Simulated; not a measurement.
**Run report: BNH4ClF, molecular dynamics (part 1 of 3)**

System: BNH4ClF.
Method: RKS PBE/def2-SVP.

It belongs to a series of runs on one base structure; here: dynamics from the highest image of the converged band. Figures and captions count atoms from 1; the log counts them from 0 in places.

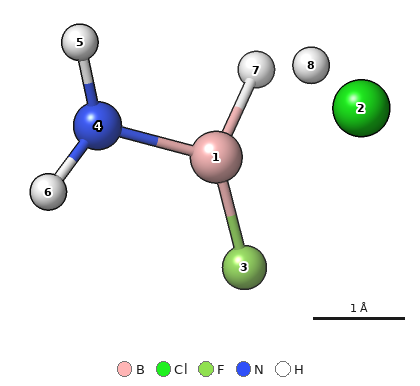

Figure 1. The input geometry (ball-and-stick view, seen at a tilt; atoms are numbered from 1 in the order of the input). Bond lengths as drawn: B–F 1.34 Å, B–H 1.38 Å, B–N 1.42 Å and H–N 1.02 Å.

### Input file
```yaml
crystal:
  periodic: [false, false, false]
  atoms:
    - { symbol: B, position_ang: [-0.109822, 0.419007, -0.057252] }
    - { symbol: Cl, position_ang: [0.023964, -0.457719, 1.945485] }
    - { symbol: F, position_ang: [1.110316, 0.283999, -0.598068] }
    - { symbol: "N", position_ang: [-1.30145, 0.129309, -0.775176] }
    - { symbol: H, position_ang: [-2.212046, 0.200098, -0.321454] }
    - { symbol: H, position_ang: [-1.262176, -0.651815, -1.433625] }
    - { symbol: H, position_ang: [-0.242992, 1.672543, 0.509158] }
    - { symbol: H, position_ang: [-0.159994, 1.054478, 1.262229] }
basis:
  gaussian: { orbitals: def2-SVP }
hamiltonian:
  xc: pbe
md:
  timestep: 0.5
  n_steps: 200
  ensemble: nve
  temperature: 300.0
  initial_velocities: maxwell_boltzmann
  seed: 6372
```

Run on 1 thread of Intel Xeon (Granite Rapids), 32 GiB of memory available, shared host.

Launch command:
```bash
dft run input.yaml --threads 1 --pin off --max-ram 2048MiB --backend cpu --events-out ev --progress --plain --runs-dir out
```

### The program's output
```
Engine: dft, x86_64-unknown-linux-gnu
Functional definition: PBE
  parameter kappa = 0.804
  parameter beta = 0.06672455060314922
  exchange = pbe_x(kappa = kappa, mu = beta*pi^2/3)
  correlation = pbe_c(beta = beta)
901 factors; their error is unknown
mean field evaluation 1: about -17447.0611 eV, gradient 6.1e1 eV
mean field evaluation 2: about -17420.3630 eV, gradient 1.1e2 eV
mean field evaluation 4: about -17454.1575 eV, gradient 8.4e0 eV
mean field evaluation 8: about -17454.2861 eV, gradient 1.5e-1 eV
mean field evaluation 16: about -17454.2428 eV, gradient 1.1e-4 eV
mean field -17454.24277537 eV, -641.4315910843 hartree, gradient 3.4e-5 eV, S^2 0.000000; 0 other end points of the search recorded, 0 dependent functions left out
the calculation of the forces begins
reference -17454.24280326 eV, -641.4315921091 hartree; 21, 21 occupied and 59, 59 virtual orbitals, 901 factors
md step     0: t =     0.00 fs  T =   300.0 K  F+E_penalty+E_count = -17454.24277537 eV  E_kin = 0.232668 eV  conserved = -17454.01010738 eV  (27 SCF iters)
these checks for a lower state are left out or cut short: starts, cluster_reference, orbital_swaps, neighbouring_geometries, increment
901 factors; their error is unknown
mean field -17454.23652725 eV, -641.4313614699 hartree, gradient 9.3e-6 eV, S^2 0.000000; 0 other end points of the search recorded, 0 dependent functions left out
the calculation of the forces begins
reference -17454.23655519 eV, -641.4313624967 hartree; 21, 21 occupied and 59, 59 virtual orbitals, 901 factors
md step     1: t =     0.50 fs  T =   292.1 K  F+E_penalty+E_count = -17454.23652725 eV  E_kin = 0.226542 eV  conserved = -17454.00998547 eV  (30 SCF iters)
[... from here on the SCF iterations and repeated set-up lines of each step are left out, up to the last step ...]
md step     2: t =     1.00 fs  T =   270.8 K  F+E_penalty+E_count = -17454.21972846 eV  E_kin = 0.210055 eV  conserved = -17454.00967317 eV  (30 SCF iters)
md step     3: t =     1.50 fs  T =   242.4 K  F+E_penalty+E_count = -17454.19732757 eV  E_kin = 0.188032 eV  conserved = -17454.00929548 eV  (30 SCF iters)
md step     4: t =     2.00 fs  T =   214.6 K  F+E_penalty+E_count = -17454.17537024 eV  E_kin = 0.166409 eV  conserved = -17454.00896134 eV  (29 SCF iters)
md step     5: t =     2.50 fs  T =   194.0 K  F+E_penalty+E_count = -17454.15922772 eV  E_kin = 0.150477 eV  conserved = -17454.00875093 eV  (29 SCF iters)
md step     6: t =     3.00 fs  T =   185.1 K  F+E_penalty+E_count = -17454.15226999 eV  E_kin = 0.143554 eV  conserved = -17454.00871620 eV  (30 SCF iters)
md step     7: t =     3.50 fs  T =   188.5 K  F+E_penalty+E_count = -17454.15503132 eV  E_kin = 0.146157 eV  conserved = -17454.00887428 eV  (29 SCF iters)
md step     8: t =     4.00 fs  T =   200.9 K  F+E_penalty+E_count = -17454.16497617 eV  E_kin = 0.155783 eV  conserved = -17454.00919329 eV  (29 SCF iters)
md step     9: t =     4.50 fs  T =   216.0 K  F+E_penalty+E_count = -17454.17707766 eV  E_kin = 0.167500 eV  conserved = -17454.00957815 eV  (29 SCF iters)
md step    10: t =     5.00 fs  T =   226.3 K  F+E_penalty+E_count = -17454.18537889 eV  E_kin = 0.175501 eV  conserved = -17454.00987788 eV  (29 SCF iters)
md step    11: t =     5.50 fs  T =   226.2 K  F+E_penalty+E_count = -17454.18536309 eV  E_kin = 0.175428 eV  conserved = -17454.00993471 eV  (29 SCF iters)
md step    12: t =     6.00 fs  T =   214.9 K  F+E_penalty+E_count = -17454.17632091 eV  E_kin = 0.166641 eV  conserved = -17454.00967956 eV  (29 SCF iters)
md step    13: t =     6.50 fs  T =   197.3 K  F+E_penalty+E_count = -17454.16227290 eV  E_kin = 0.153050 eV  conserved = -17454.00922271 eV  (29 SCF iters)
md step    14: t =     7.00 fs  T =   182.3 K  F+E_penalty+E_count = -17454.15018335 eV  E_kin = 0.141347 eV  conserved = -17454.00883669 eV  (30 SCF iters)
md step    15: t =     7.50 fs  T =   176.8 K  F+E_penalty+E_count = -17454.14587075 eV  E_kin = 0.137099 eV  conserved = -17454.00877216 eV  (31 SCF iters)
md step    16: t =     8.00 fs  T =   182.1 K  F+E_penalty+E_count = -17454.15031582 eV  E_kin = 0.141264 eV  conserved = -17454.00905138 eV  (32 SCF iters)
md step    17: t =     8.50 fs  T =   193.2 K  F+E_penalty+E_count = -17454.15931767 eV  E_kin = 0.149862 eV  conserved = -17454.00945549 eV  (32 SCF iters)
md step    18: t =     9.00 fs  T =   202.4 K  F+E_penalty+E_count = -17454.16668604 eV  E_kin = 0.156968 eV  conserved = -17454.00971814 eV  (28 SCF iters)
md step    19: t =     9.50 fs  T =   204.4 K  F+E_penalty+E_count = -17454.16823277 eV  E_kin = 0.158521 eV  conserved = -17454.00971160 eV  (31 SCF iters)
md step    20: t =    10.00 fs  T =   199.0 K  F+E_penalty+E_count = -17454.16382057 eV  E_kin = 0.154343 eV  conserved = -17454.00947728 eV  (30 SCF iters)
md step    21: t =    10.50 fs  T =   190.5 K  F+E_penalty+E_count = -17454.15687578 eV  E_kin = 0.147729 eV  conserved = -17454.00914651 eV  (30 SCF iters)
md step    22: t =    11.00 fs  T =   185.1 K  F+E_penalty+E_count = -17454.15244085 eV  E_kin = 0.143585 eV  conserved = -17454.00885603 eV  (31 SCF iters)
md step    23: t =    11.50 fs  T =   188.7 K  F+E_penalty+E_count = -17454.15503890 eV  E_kin = 0.146333 eV  conserved = -17454.00870636 eV  (30 SCF iters)
md step    24: t =    12.00 fs  T =   204.1 K  F+E_penalty+E_count = -17454.16705541 eV  E_kin = 0.158303 eV  conserved = -17454.00875285 eV  (31 SCF iters)
md step    25: t =    12.50 fs  T =   230.6 K  F+E_penalty+E_count = -17454.18784917 eV  E_kin = 0.178846 eV  conserved = -17454.00900363 eV  (30 SCF iters)
md step    26: t =    13.00 fs  T =   263.4 K  F+E_penalty+E_count = -17454.21365597 eV  E_kin = 0.204244 eV  conserved = -17454.00941150 eV  (30 SCF iters)
md step    27: t =    13.50 fs  T =   294.7 K  F+E_penalty+E_count = -17454.23841895 eV  E_kin = 0.228561 eV  conserved = -17454.00985777 eV  (30 SCF iters)
md step    28: t =    14.00 fs  T =   316.6 K  F+E_penalty+E_count = -17454.25573063 eV  E_kin = 0.245577 eV  conserved = -17454.01015342 eV  (28 SCF iters)
md step    29: t =    14.50 fs  T =   324.5 K  F+E_penalty+E_count = -17454.26176777 eV  E_kin = 0.251671 eV  conserved = -17454.01009684 eV  (28 SCF iters)
md step    30: t =    15.00 fs  T =   320.6 K  F+E_penalty+E_count = -17454.25823390 eV  E_kin = 0.248624 eV  conserved = -17454.00961009 eV  (28 SCF iters)
md step    31: t =    15.50 fs  T =   315.1 K  F+E_penalty+E_count = -17454.25325455 eV  E_kin = 0.244372 eV  conserved = -17454.00888211 eV  (29 SCF iters)
md step    32: t =    16.00 fs  T =   322.3 K  F+E_penalty+E_count = -17454.25827440 eV  E_kin = 0.249934 eV  conserved = -17454.00834062 eV  (29 SCF iters)
md step    33: t =    16.50 fs  T =   352.3 K  F+E_penalty+E_count = -17454.28160286 eV  E_kin = 0.273240 eV  conserved = -17454.00836303 eV  (29 SCF iters)
md step    34: t =    17.00 fs  T =   404.8 K  F+E_penalty+E_count = -17454.32286959 eV  E_kin = 0.313914 eV  conserved = -17454.00895602 eV  (29 SCF iters)
md step    35: t =    17.50 fs  T =   468.3 K  F+E_penalty+E_count = -17454.37295672 eV  E_kin = 0.363212 eV  conserved = -17454.00974509 eV  (29 SCF iters)
md step    36: t =    18.00 fs  T =   527.7 K  F+E_penalty+E_count = -17454.41954781 eV  E_kin = 0.409263 eV  conserved = -17454.01028459 eV  (29 SCF iters)
md step    37: t =    18.50 fs  T =   571.9 K  F+E_penalty+E_count = -17454.45388936 eV  E_kin = 0.443537 eV  conserved = -17454.01035209 eV  (28 SCF iters)
md step    38: t =    19.00 fs  T =   598.8 K  F+E_penalty+E_count = -17454.47438688 eV  E_kin = 0.464384 eV  conserved = -17454.01000285 eV  (29 SCF iters)
md step    39: t =    19.50 fs  T =   614.5 K  F+E_penalty+E_count = -17454.48601235 eV  E_kin = 0.476566 eV  conserved = -17454.00944592 eV  (29 SCF iters)
md step    40: t =    20.00 fs  T =   629.6 K  F+E_penalty+E_count = -17454.49719646 eV  E_kin = 0.488287 eV  conserved = -17454.00890924 eV  (29 SCF iters)
md step    41: t =    20.50 fs  T =   654.6 K  F+E_penalty+E_count = -17454.51625467 eV  E_kin = 0.507685 eV  conserved = -17454.00856992 eV  (29 SCF iters)
md step    42: t =    21.00 fs  T =   696.2 K  F+E_penalty+E_count = -17454.54851522 eV  E_kin = 0.539976 eV  conserved = -17454.00853887 eV  (29 SCF iters)
md step    43: t =    21.50 fs  T =   755.2 K  F+E_penalty+E_count = -17454.59452058 eV  E_kin = 0.585667 eV  conserved = -17454.00885404 eV  (29 SCF iters)
md step    44: t =    22.00 fs  T =   825.3 K  F+E_penalty+E_count = -17454.64949069 eV  E_kin = 0.640039 eV  conserved = -17454.00945206 eV  (29 SCF iters)
md step    45: t =    22.50 fs  T =   895.3 K  F+E_penalty+E_count = -17454.70448344 eV  E_kin = 0.694359 eV  conserved = -17454.01012445 eV  (29 SCF iters)
md step    46: t =    23.00 fs  T =   953.2 K  F+E_penalty+E_count = -17454.74980043 eV  E_kin = 0.739277 eV  conserved = -17454.01052385 eV  (29 SCF iters)
md step    47: t =    23.50 fs  T =   992.8 K  F+E_penalty+E_count = -17454.78028916 eV  E_kin = 0.769957 eV  conserved = -17454.01033225 eV  (28 SCF iters)
md step    48: t =    24.00 fs  T =  1018.9 K  F+E_penalty+E_count = -17454.79977843 eV  E_kin = 0.790182 eV  conserved = -17454.00959629 eV  (29 SCF iters)
md step    49: t =    24.50 fs  T =  1045.7 K  F+E_penalty+E_count = -17454.81989077 eV  E_kin = 0.811028 eV  conserved = -17454.00886304 eV  (29 SCF iters)
md step    50: t =    25.00 fs  T =  1087.1 K  F+E_penalty+E_count = -17454.85181194 eV  E_kin = 0.843095 eV  conserved = -17454.00871687 eV  (28 SCF iters)
md step    51: t =    25.50 fs  T =  1145.8 K  F+E_penalty+E_count = -17454.89783408 eV  E_kin = 0.888662 eV  conserved = -17454.00917208 eV  (28 SCF iters)
md step    52: t =    26.00 fs  T =  1213.6 K  F+E_penalty+E_count = -17454.95101627 eV  E_kin = 0.941238 eV  conserved = -17454.00977833 eV  (27 SCF iters)
md step    53: t =    26.50 fs  T =  1278.5 K  F+E_penalty+E_count = -17455.00172166 eV  E_kin = 0.991568 eV  conserved = -17454.01015369 eV  (27 SCF iters)
md step    54: t =    27.00 fs  T =  1332.5 K  F+E_penalty+E_count = -17455.04362227 eV  E_kin = 1.033429 eV  conserved = -17454.01019373 eV  (28 SCF iters)
md step    55: t =    27.50 fs  T =  1374.1 K  F+E_penalty+E_count = -17455.07568144 eV  E_kin = 1.065712 eV  conserved = -17454.00996909 eV  (28 SCF iters)
md step    56: t =    28.00 fs  T =  1407.5 K  F+E_penalty+E_count = -17455.10119734 eV  E_kin = 1.091572 eV  conserved = -17454.00962519 eV  (27 SCF iters)
md step    57: t =    28.50 fs  T =  1439.2 K  F+E_penalty+E_count = -17455.12549713 eV  E_kin = 1.116167 eV  conserved = -17454.00932965 eV  (27 SCF iters)
md step    58: t =    29.00 fs  T =  1475.1 K  F+E_penalty+E_count = -17455.15324527 eV  E_kin = 1.144018 eV  conserved = -17454.00922700 eV  (27 SCF iters)
md step    59: t =    29.50 fs  T =  1517.3 K  F+E_penalty+E_count = -17455.18616232 eV  E_kin = 1.176773 eV  conserved = -17454.00938882 eV  (27 SCF iters)
md step    60: t =    30.00 fs  T =  1563.0 K  F+E_penalty+E_count = -17455.22197536 eV  E_kin = 1.212215 eV  conserved = -17454.00976058 eV  (27 SCF iters)
md step    61: t =    30.50 fs  T =  1605.7 K  F+E_penalty+E_count = -17455.25540909 eV  E_kin = 1.245285 eV  conserved = -17454.01012363 eV  (28 SCF iters)
md step    62: t =    31.00 fs  T =  1639.5 K  F+E_penalty+E_count = -17455.28165577 eV  E_kin = 1.271505 eV  conserved = -17454.01015124 eV  (28 SCF iters)
md step    63: t =    31.50 fs  T =  1665.2 K  F+E_penalty+E_count = -17455.30116573 eV  E_kin = 1.291490 eV  conserved = -17454.00967535 eV  (28 SCF iters)
md step    64: t =    32.00 fs  T =  1692.5 K  F+E_penalty+E_count = -17455.32163837 eV  E_kin = 1.312602 eV  conserved = -17454.00903686 eV  (28 SCF iters)
md step    65: t =    32.50 fs  T =  1732.4 K  F+E_penalty+E_count = -17455.35255570 eV  E_kin = 1.343607 eV  conserved = -17454.00894876 eV  (28 SCF iters)
md step    66: t =    33.00 fs  T =  1786.2 K  F+E_penalty+E_count = -17455.39495161 eV  E_kin = 1.385289 eV  conserved = -17454.00966278 eV  (28 SCF iters)
md step    67: t =    33.50 fs  T =  1840.6 K  F+E_penalty+E_count = -17455.43803727 eV  E_kin = 1.427487 eV  conserved = -17454.01055022 eV  (29 SCF iters)
md step    68: t =    34.00 fs  T =  1879.1 K  F+E_penalty+E_count = -17455.46818478 eV  E_kin = 1.457354 eV  conserved = -17454.01083116 eV  (28 SCF iters)
md step    69: t =    34.50 fs  T =  1895.4 K  F+E_penalty+E_count = -17455.48037158 eV  E_kin = 1.470014 eV  conserved = -17454.01035737 eV  (28 SCF iters)
md step    70: t =    35.00 fs  T =  1897.1 K  F+E_penalty+E_count = -17455.48087660 eV  E_kin = 1.471319 eV  conserved = -17454.00955782 eV  (28 SCF iters)
md step    71: t =    35.50 fs  T =  1898.5 K  F+E_penalty+E_count = -17455.48132144 eV  E_kin = 1.472371 eV  conserved = -17454.00895005 eV  (28 SCF iters)
md step    72: t =    36.00 fs  T =  1911.0 K  F+E_penalty+E_count = -17455.49092502 eV  E_kin = 1.482127 eV  conserved = -17454.00879827 eV  (28 SCF iters)
md step    73: t =    36.50 fs  T =  1938.1 K  F+E_penalty+E_count = -17455.51222999 eV  E_kin = 1.503151 eV  conserved = -17454.00907869 eV  (28 SCF iters)
md step    74: t =    37.00 fs  T =  1974.7 K  F+E_penalty+E_count = -17455.54114259 eV  E_kin = 1.531516 eV  conserved = -17454.00962613 eV  (28 SCF iters)
md step    75: t =    37.50 fs  T =  2010.3 K  F+E_penalty+E_count = -17455.56934513 eV  E_kin = 1.559087 eV  conserved = -17454.01025770 eV  (28 SCF iters)
md step    76: t =    38.00 fs  T =  2032.7 K  F+E_penalty+E_count = -17455.58728480 eV  E_kin = 1.576512 eV  conserved = -17454.01077287 eV  (28 SCF iters)
md step    77: t =    38.50 fs  T =  2032.9 K  F+E_penalty+E_count = -17455.58756757 eV  E_kin = 1.576660 eV  conserved = -17454.01090717 eV  (27 SCF iters)
md step    78: t =    39.00 fs  T =  2009.8 K  F+E_penalty+E_count = -17455.56911689 eV  E_kin = 1.558695 eV  conserved = -17454.01042220 eV  (28 SCF iters)
md step    79: t =    39.50 fs  T =  1974.0 K  F+E_penalty+E_count = -17455.54041481 eV  E_kin = 1.530990 eV  conserved = -17454.00942497 eV  (28 SCF iters)
md step    80: t =    40.00 fs  T =  1945.2 K  F+E_penalty+E_count = -17455.51723108 eV  E_kin = 1.508651 eV  conserved = -17454.00857975 eV  (28 SCF iters)
md step    81: t =    40.50 fs  T =  1939.1 K  F+E_penalty+E_count = -17455.51251487 eV  E_kin = 1.503896 eV  conserved = -17454.00861916 eV  (28 SCF iters)
md step    82: t =    41.00 fs  T =  1955.2 K  F+E_penalty+E_count = -17455.52588500 eV  E_kin = 1.516382 eV  conserved = -17454.00950306 eV  (27 SCF iters)
md step    83: t =    41.50 fs  T =  1977.5 K  F+E_penalty+E_count = -17455.54418013 eV  E_kin = 1.533704 eV  conserved = -17454.01047583 eV  (28 SCF iters)
md step    84: t =    42.00 fs  T =  1987.5 K  F+E_penalty+E_count = -17455.55230745 eV  E_kin = 1.541388 eV  conserved = -17454.01091952 eV  (28 SCF iters)
md step    85: t =    42.50 fs  T =  1975.3 K  F+E_penalty+E_count = -17455.54271205 eV  E_kin = 1.531955 eV  conserved = -17454.01075718 eV  (28 SCF iters)
md step    86: t =    43.00 fs  T =  1943.0 K  F+E_penalty+E_count = -17455.51715372 eV  E_kin = 1.506938 eV  conserved = -17454.01021591 eV  (28 SCF iters)
md step    87: t =    43.50 fs  T =  1900.5 K  F+E_penalty+E_count = -17455.48352247 eV  E_kin = 1.473968 eV  conserved = -17454.00955467 eV  (28 SCF iters)
md step    88: t =    44.00 fs  T =  1860.2 K  F+E_penalty+E_count = -17455.45168876 eV  E_kin = 1.442680 eV  conserved = -17454.00900860 eV  (28 SCF iters)
md step    89: t =    44.50 fs  T =  1832.0 K  F+E_penalty+E_count = -17455.42961884 eV  E_kin = 1.420816 eV  conserved = -17454.00880324 eV  (28 SCF iters)
md step    90: t =    45.00 fs  T =  1819.1 K  F+E_penalty+E_count = -17455.41986618 eV  E_kin = 1.410784 eV  conserved = -17454.00908179 eV  (28 SCF iters)
md step    91: t =    45.50 fs  T =  1815.2 K  F+E_penalty+E_count = -17455.41758830 eV  E_kin = 1.407822 eV  conserved = -17454.00976631 eV  (27 SCF iters)
md step    92: t =    46.00 fs  T =  1807.1 K  F+E_penalty+E_count = -17455.41203386 eV  E_kin = 1.401535 eV  conserved = -17454.01049883 eV  (27 SCF iters)
md step    93: t =    46.50 fs  T =  1781.2 K  F+E_penalty+E_count = -17455.39219706 eV  E_kin = 1.381422 eV  conserved = -17454.01077554 eV  (28 SCF iters)
md step    94: t =    47.00 fs  T =  1733.1 K  F+E_penalty+E_count = -17455.35439235 eV  E_kin = 1.344101 eV  conserved = -17454.01029103 eV  (27 SCF iters)
md step    95: t =    47.50 fs  T =  1672.5 K  F+E_penalty+E_count = -17455.30643486 eV  E_kin = 1.297103 eV  conserved = -17454.00933206 eV  (28 SCF iters)
md step    96: t =    48.00 fs  T =  1617.2 K  F+E_penalty+E_count = -17455.26297217 eV  E_kin = 1.254267 eV  conserved = -17454.00870563 eV  (28 SCF iters)
md step    97: t =    48.50 fs  T =  1579.2 K  F+E_penalty+E_count = -17455.23367196 eV  E_kin = 1.224742 eV  conserved = -17454.00893000 eV  (27 SCF iters)
md step    98: t =    49.00 fs  T =  1555.2 K  F+E_penalty+E_count = -17455.21577920 eV  E_kin = 1.206141 eV  conserved = -17454.00963864 eV  (28 SCF iters)
md step    99: t =    49.50 fs  T =  1533.1 K  F+E_penalty+E_count = -17455.19910713 eV  E_kin = 1.188997 eV  conserved = -17454.01011011 eV  (28 SCF iters)
md step   100: t =    50.00 fs  T =  1503.9 K  F+E_penalty+E_count = -17455.17642288 eV  E_kin = 1.166368 eV  conserved = -17454.01005512 eV  (28 SCF iters)
md step   101: t =    50.50 fs  T =  1467.9 K  F+E_penalty+E_count = -17455.14814543 eV  E_kin = 1.138468 eV  conserved = -17454.00967717 eV  (28 SCF iters)
md step   102: t =    51.00 fs  T =  1431.8 K  F+E_penalty+E_count = -17455.11977589 eV  E_kin = 1.110475 eV  conserved = -17454.00930107 eV  (28 SCF iters)
md step   103: t =    51.50 fs  T =  1402.8 K  F+E_penalty+E_count = -17455.09707202 eV  E_kin = 1.087949 eV  conserved = -17454.00912348 eV  (28 SCF iters)
md step   104: t =    52.00 fs  T =  1384.4 K  F+E_penalty+E_count = -17455.08287181 eV  E_kin = 1.073694 eV  conserved = -17454.00917755 eV  (28 SCF iters)
md step   105: t =    52.50 fs  T =  1375.7 K  F+E_penalty+E_count = -17455.07636937 eV  E_kin = 1.066967 eV  conserved = -17454.00940215 eV  (28 SCF iters)
md step   106: t =    53.00 fs  T =  1372.2 K  F+E_penalty+E_count = -17455.07395007 eV  E_kin = 1.064235 eV  conserved = -17454.00971555 eV  (28 SCF iters)
md step   107: t =    53.50 fs  T =  1367.4 K  F+E_penalty+E_count = -17455.07051912 eV  E_kin = 1.060486 eV  conserved = -17454.01003324 eV  (28 SCF iters)
```

Run time: the PBE/def2-SVP dynamics run behind this (8 atoms in its input) took 3 min (wall time) on one thread of Intel Xeon 6975P-C (Granite Rapids). The machine was shared with other jobs. The program was a development build.
